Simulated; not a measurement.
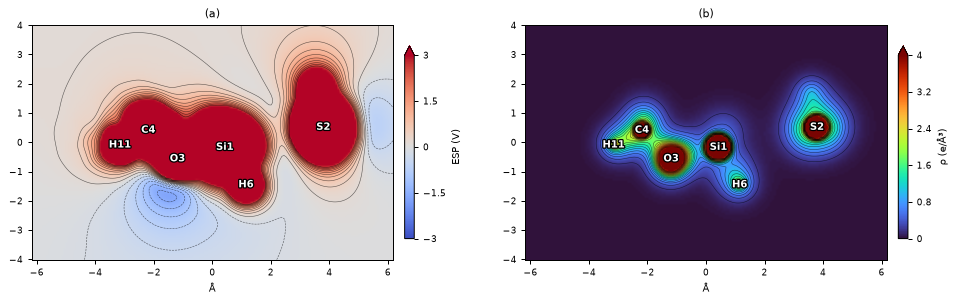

Figure. CH6OSi···H2S. (a) electrostatic potential; (b) electron density on the plane of atoms Si1, O3 and C4.

The product side of a reaction path; geometry: PBE0-D4/def2-TZVP.

Method: RKS PBE0-D4/def2-TZVPP.

```yaml
atoms:
  - { symbol: Si, position_ang: [-0.1603, -0.2670, -0.4272] }
  - { symbol: S, position_ang: [0.1916, -3.2948, 1.1713] }
  - { symbol: O, position_ang: [-0.3689, 1.1475, -1.2466] }
  - { symbol: C, position_ang: [0.1734, 2.3611, -0.7885] }
  - { symbol: H, position_ang: [1.2919, -0.5705, -0.3010] }
  - { symbol: H, position_ang: [-0.8654, -1.2935, -1.2244] }
  - { symbol: H, position_ang: [0.6120, -2.7132, 2.3048] }
  - { symbol: H, position_ang: [-0.7424, -0.1469, 0.9394] }
  - { symbol: H, position_ang: [-1.0824, -3.3193, 1.5914] }
  - { symbol: H, position_ang: [1.2674, 2.3146, -0.7206] }
  - { symbol: H, position_ang: [-0.0938, 3.1481, -1.4961] }
  - { symbol: H, position_ang: [-0.2231, 2.6341, 0.1974] }
```

Describe what can be read from this map.

The plane passes through Si, S, O, C and H nuclei.
Si1···S2 (3.44 Å): the density falls to about 0.06 e/Å³ on the way.
C–O (1.41 Å): ρ is about 2 e/Å³ halfway, with its minimum of 1.8 e/Å³ about 0.5 Å from C.
Si–O (1.65 Å): ρ is about 1.2 e/Å³ halfway.
C–H (1.09 Å): the density is about 2.1 e/Å³ at the midpoint.
Si–H (1.48 Å): ρ is about 0.83 e/Å³ halfway.
Outside the dense part of the complex the potential is most negative (−1.7 V) near O3.

Timing: a run of the PBE0-D4/def2-TZVPP calculation behind this (12 atoms in its input) took 3.5 s on 4 threads of Arm Neoverse V1. Launch command: `dft run in.yaml --threads 4 --pin off --events-out ev --progress --plain --max-ram 9574MiB`. The host was shared, so the time is rough. The program was a development build.
